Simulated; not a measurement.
The calculation's input:

```
crystal:
  periodic: [false, false, false]
  atoms:
    - {symbol: Ru, position_ang: [-0.281398, 0.153655, -0.399310]}
    - {symbol: C, position_ang: [0.588765, 1.033573, 1.587004]}
    - {symbol: C, position_ang: [1.778368, 1.938526, 1.704801]}
    - {symbol: C, position_ang: [-0.779567, 1.422059, 1.467798]}
    - {symbol: C, position_ang: [-1.605611, 0.232612, 1.467913]}
    - {symbol: C, position_ang: [-0.740846, -0.894993, 1.606391]}
    - {symbol: C, position_ang: [0.607976, -0.417980, 1.636128]}
    - {symbol: H, position_ang: [2.673189, 1.500149, 1.221780]}
    - {symbol: H, position_ang: [2.028839, 2.112213, 2.773141]}
    - {symbol: H, position_ang: [1.585048, 2.924207, 1.239896]}
    - {symbol: H, position_ang: [-1.143611, 2.455360, 1.403879]}
    - {symbol: H, position_ang: [-2.698908, 0.200556, 1.401860]}
    - {symbol: H, position_ang: [-1.057432, -1.944087, 1.617105]}
    - {symbol: H, position_ang: [1.507276, -1.036681, 1.746554]}
    - {symbol: C, position_ang: [1.275720, 0.251082, -1.397156]}
    - {symbol: O, position_ang: [2.296119, 0.368268, -1.954756]}
    - {symbol: C, position_ang: [-1.240974, 1.065234, -1.710208]}
    - {symbol: O, position_ang: [-1.832981, 1.665399, -2.515628]}
    - {symbol: C, position_ang: [-0.971967, -1.585953, -1.337803]}
    - {symbol: C, position_ang: [-0.152868, -2.232235, -2.442450]}
    - {symbol: O, position_ang: [-2.025436, -2.068528, -0.970013]}
    - {symbol: H, position_ang: [-0.672882, -3.129465, -2.833096]}
    - {symbol: H, position_ang: [0.015520, -1.501769, -3.259356]}
    - {symbol: H, position_ang: [0.847641, -2.511180, -2.054474]}
basis:
  gaussian: {orbitals: def2-TZVP, fitting: {mean_field: def2-universal-jkfit}, initial_orbitals: start.molden}
hamiltonian: {xc: pbe0, dispersion: d4}
scf: {omitted_lower_state_checks: [starts]}
output: {orbitals: {seedname: orbitals}}
```

Run with:

```sh
dft run in.yaml --threads 2 --pin off --events-out ev --progress --plain --max-ram 22528MiB --backend cuda --devices 0, --max-vram 18GiB
```

Geometry: PBE-D4/def2-SVP; core potentials replace the inner electrons of Ru.

Computed with an electronic-structure code, RKS PBE0-D4/def2-TZVP.

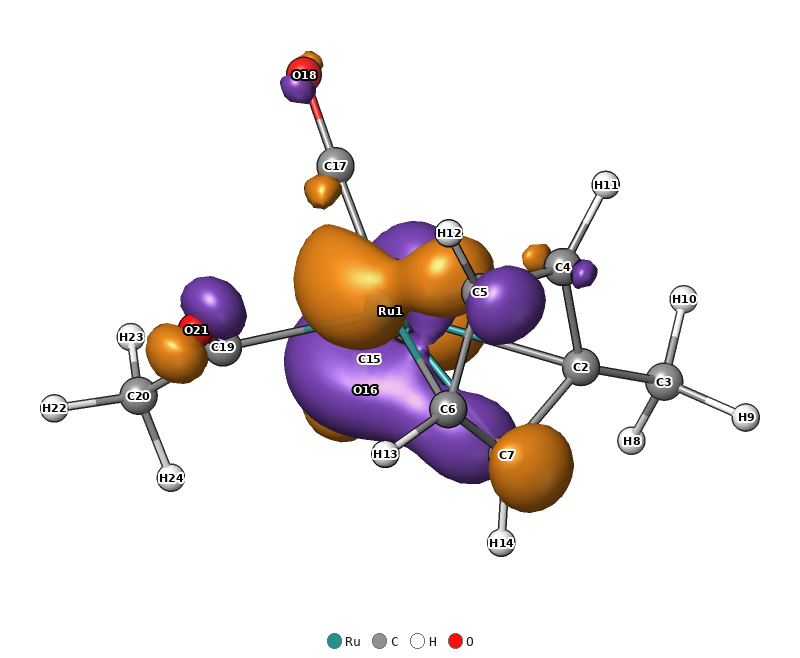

C10H10O3Ru. The HOMO−1 at ±0.15 Å⁻³ᐟ² (orange and purple are the two phases), seen from one side.

Q: Describe this orbital and give its energy.

A: By Hirshfeld shares it lies mainly on Ru1 (about 50 %), C7 (about 10 %), C15 (about 10 %), C5 (about 5 %) and O16 (about 5 %). Its energy is −7.13 eV.

Run time: the PBE0-D4/def2-TZVP single point behind this (24 atoms in its input) took 2.8 s of wall time on one NVIDIA H100 GPU, with 2 threads of AMD EPYC 7R13. The host and GPU were shared, so the time is rough. The program was a development build.
